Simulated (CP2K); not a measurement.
# Pade/SZV-MOLOPT-SR-GTH (core potential) run of C3H2O (propiolaldehyde)

Aim: the vertical singlet–triplet gap of C3H2O (propiolaldehyde) at Pade/SZV-MOLOPT-SR-GTH (core potential), from 2 runs. 

Program for the calculation: CP2K 2026.2.

1 further run of the same task is left out (set aside as unsound or not needed).

## 1. The structure to begin with

C3H2O: 6 atoms, total charge 0, spin state singlet. SMILES: `C#CC=O`. The coordinates come from a PBE0-D4/def2-TZVP relaxation.

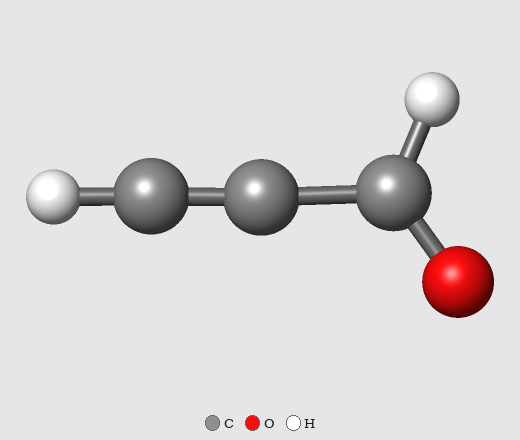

Viewed from a chosen angle; carbon grey, oxygen red, hydrogen white.

## 2. The energy at Pade/SZV-MOLOPT-SR-GTH (core potential)

calc.inp

```
&GLOBAL
  PROJECT calc
  RUN_TYPE ENERGY
  PRINT_LEVEL MEDIUM
&END

&FORCE_EVAL
  METHOD QS
  &DFT
    BASIS_SET_FILE_NAME BASIS_MOLOPT
    POTENTIAL_FILE_NAME GTH_POTENTIALS
    &QS
      METHOD GPW
      EPS_DEFAULT 1.0E-10
    &END
    &MGRID
      CUTOFF 400
      REL_CUTOFF 50
      NGRIDS 4
    &END
    &POISSON
      PERIODIC NONE
      POISSON_SOLVER MULTIPOLE
    &END
    &SCF
      SCF_GUESS ATOMIC
      EPS_SCF 1.0E-06
      MAX_SCF 100
      ADDED_MOS 3
      &DIAGONALIZATION
        ALGORITHM STANDARD
      &END
      &MIXING
        METHOD BROYDEN_MIXING
        ALPHA 0.2
        NBUFFER 8
      &END
    &END
    &XC
      &XC_FUNCTIONAL PADE
      &END
    &END
    # extra output
    &PRINT
      &MOMENTS
        PERIODIC F
        REFERENCE COM
        MAX_MOMENT 1
      &END
      &MO ON
        ENERGIES T
        OCCUPATION_NUMBERS T
        NDIGITS 6
        &EACH
          QS_SCF 0
        &END
        ADD_LAST NUMERIC
      &END
      &HIRSHFELD OFF
      &END
    &END
  &END
  # atoms, cell and kinds
  &SUBSYS
    # box in angstrom
    &CELL
      ABC 8.8 10.7 10.1
      PERIODIC NONE
    &END
    &COORD
      C     -0.362100     1.068300    -1.031800
      C     -0.096200     0.205600    -0.238600
      C      0.272800    -0.794900     0.734400
      O     -0.319100    -1.829900     0.889400
      H     -0.613300     1.822400    -1.741500
      H      1.160000    -0.535700     1.342000
    &END
    &TOPOLOGY
      &CENTER_COORDINATES
      &END
    &END
    &KIND C
      BASIS_SET SZV-MOLOPT-SR-GTH-q4
      POTENTIAL GTH-PADE-q4
    &END
    &KIND O
      BASIS_SET SZV-MOLOPT-SR-GTH-q6
      POTENTIAL GTH-PADE-q6
    &END
    &KIND H
      BASIS_SET SZV-MOLOPT-SR-GTH-q1
      POTENTIAL GTH-PADE-q1
    &END
  &END
&END
```

Command:

```bash
OMP_NUM_THREADS=1 cp2k.psmp -i calc.inp -o calc.out
```

Standard output:

```text
CP2K| version string:                                       CP2K version 2026.2
[...]
 GLOBAL| Method name                                                        CP2K
[...]
 GLOBAL| Run type                                                         ENERGY
[...]
 DFT| Spin restricted Kohn-Sham (RKS) calculation                            RKS
 DFT| Multiplicity                                                             1
[...]
 DFT| Charge                                                                   0
[...]
 FUNCTIONAL| PADE:
 QS| Method:                                                                 GPW
[...]
 QS| Density cutoff [a.u.]:                                                200.0
[...]
 QS| Relative density cutoff [a.u.]:                                        25.0
[...]
                             - Atoms:                                          6
[...]
                             - Spherical basis functions:                     18
[...]
 Number of electrons:                                                         20
[...]
     1 NoMix/Diag. 0.20E+00    0.3     1.46141312       -33.2096748551 -3.32E+01
[...]
    22 Broy./Diag. 0.20E+00    0.6     0.00000089       -33.9757295508 -9.48E-06
  *** SCF run converged in    22 steps ***
[...]
  Overlap energy of the core charge distribution:               0.00003211253181
  Self energy of the core charge distribution:                -82.64988603798312
  Core Hamiltonian energy:                                     24.92382418322646
  Hartree energy:                                              32.86353148667721
  Exchange-correlation energy:                                 -9.11323129524579
  Total energy:                                               -33.97572955079343
[...]
                     Mulliken Population Analysis
 #  Atom  Element  Kind  Atomic population                           Net charge
       1     C        1          4.087236                             -0.087236
       2     C        1          4.013024                             -0.013024
       3     C        1          3.834052                              0.165948
       4     O        2          6.384317                             -0.384317
       5     H        3          0.836651                              0.163349
       6     H        3          0.844719                              0.155281
 # Total charge                             20.000000                  0.000000
[...]
  Dipole moment [Debye]
    X=  0.1164708E+01 Y=  0.3029929E+01 Z= -0.9521067E+00  Total=      3.3828272
 ENERGY| Total FORCE_EVAL ( QS ) energy [hartree]            -33.975729550793432
[...]
```

Wall time 13 s (1 thread of Arm Neoverse V1, shared host); peak memory 1.3 GiB.

## 3. The triplet

molecule.xyz

```xyz
6

C     -0.362100     1.068300    -1.031800
C     -0.096200     0.205600    -0.238600
C      0.272800    -0.794900     0.734400
O     -0.319100    -1.829900     0.889400
H     -0.613300     1.822400    -1.741500
H      1.160000    -0.535700     1.342000
```

calc.inp

```
&GLOBAL
  PROJECT calc
  RUN_TYPE ENERGY
  PRINT_LEVEL MEDIUM
&END

&FORCE_EVAL
  METHOD QUICKSTEP
  &DFT
    BASIS_SET_FILE_NAME BASIS_MOLOPT
    POTENTIAL_FILE_NAME GTH_POTENTIALS
    CHARGE 0
    MULTIPLICITY 3
    UNRESTRICTED_KOHN_SHAM T
    &QS
      METHOD GPW
      EPS_DEFAULT 1.0E-10
    &END
    &MGRID
      CUTOFF 400
      REL_CUTOFF 50
      NGRIDS 4
    &END
    &POISSON
      PERIODIC NONE
      POISSON_SOLVER MULTIPOLE
    &END
    &SCF
      SCF_GUESS ATOMIC
      EPS_SCF 1.0E-06
      MAX_SCF 50
      &OT ON
        MINIMIZER DIIS
        PRECONDITIONER FULL_ALL
      &END
      &OUTER_SCF
        EPS_SCF 1.0E-06
        MAX_SCF 5
      &END
    &END
    &XC
      &XC_FUNCTIONAL PADE
      &END
    &END
    &PRINT
      &MOMENTS
        PERIODIC F
        REFERENCE COM
        MAX_MOMENT 1
      &END
      &MO_CUBES
        NLUMO 3
        NHOMO -1
        WRITE_CUBE F
      &END
      &HIRSHFELD OFF
      &END
    &END
  &END
  &SUBSYS
    &CELL
      ABC [angstrom] 8.8 10.7 10.1
      PERIODIC NONE
    &END
    &TOPOLOGY
      COORD_FILE_NAME molecule.xyz
      COORD_FILE_FORMAT XYZ
      &CENTER_COORDINATES
      &END
    &END
    &KIND C
      BASIS_SET SZV-MOLOPT-SR-GTH-q4
      POTENTIAL GTH-PADE-q4
    &END
    &KIND O
      BASIS_SET SZV-MOLOPT-SR-GTH-q6
      POTENTIAL GTH-PADE-q6
    &END
    &KIND H
      BASIS_SET SZV-MOLOPT-SR-GTH-q1
      POTENTIAL GTH-PADE-q1
    &END
  &END
&END
```

Command:

```bash
OMP_NUM_THREADS=1 cp2k.psmp calc.inp > calc.out
```

Standard output:

```text
CP2K| version string:                                       CP2K version 2026.2
[...]
 GLOBAL| Method name                                                        CP2K
[...]
 GLOBAL| Run type                                                         ENERGY
[...]
 DFT| Spin unrestricted (spin-polarized) Kohn-Sham calculation               UKS
 DFT| Multiplicity                                                             3
[...]
 DFT| Charge                                                                   0
[...]
 FUNCTIONAL| PADE:
 QS| Method:                                                                 GPW
[...]
 QS| Density cutoff [a.u.]:                                                200.0
[...]
 QS| Relative density cutoff [a.u.]:                                        25.0
[...]
                             - Atoms:                                          6
[...]
                             - Spherical basis functions:                     18
[...]
 Number of electrons:                                                         11
[...]
     1 OT DIIS     0.15E+00    0.6     0.15086445       -32.6558731172 -3.27E+01
[...]
     5 OT DIIS     0.15E+00    0.8     0.00000095       -33.8503243980 -1.35E-09
  *** SCF run converged in     5 steps ***
[...]
  Overlap energy of the core charge distribution:               0.00003211253181
  Self energy of the core charge distribution:                -82.64988603798312
  Core Hamiltonian energy:                                     25.09720996480549
  Hartree energy:                                              32.82567240418141
  Exchange-correlation energy:                                 -9.12335284154320
  Total energy:                                               -33.85032439800760
[...]
                     Mulliken Population Analysis
 #  Atom  Element  Kind  Atomic population (alpha,beta) Net charge  Spin moment
       1     C        1         2.215785     1.914168    -0.129954     0.301617
       2     C        1         2.015862     2.018051    -0.033913    -0.002189
       3     C        1         2.274501     1.695788     0.029711     0.578713
       4     O        2         3.622606     2.609848    -0.232453     1.012758
       5     H        3         0.420904     0.431592     0.147504    -0.010688
       6     H        3         0.450342     0.330553     0.219105     0.119790
 # Total charge and spin       11.000000     9.000000    -0.000000     2.000000
[...]
  Dipole moment [Debye]
    X=  0.1278981E+01 Y=  0.1505250E+01 Z=  0.1394135E+00  Total=      1.9801533
[...]
 HOMO - LUMO gap [eV] :    0.133790
 ENERGY| Total FORCE_EVAL ( QS ) energy [hartree]            -33.850324398007601
[...]
```

It took 47 s on 1 thread of Arm Neoverse V1, shared host; peak memory 0.77 GiB.

## 4. Results

At Pade/SZV-MOLOPT-SR-GTH (core potential):

| quantity | value |
| --- | --- |
| singlet: total energy | -33.97573 Eh |
| singlet: dipole moment | 3.38 D |
| singlet: HOMO energy | -6.11 eV |
| singlet: LUMO energy | -2.86 eV |
| singlet: HOMO–LUMO gap | 3.25 eV |
| triplet: total energy | -33.85032 Eh |
| triplet: dipole moment | 1.98 D |
| triplet: HOMO energy (highest over α and β) | -3.27 eV |
| triplet: ⟨S²⟩ | 2.003 |
| vertical energy of the triplet above the singlet | 3.412 eV |

What this shows: At this shape the triplet lies 3.41 eV (79 kcal/mol) above the singlet. In a minimal basis such a difference can be off by several eV, whatever the method.
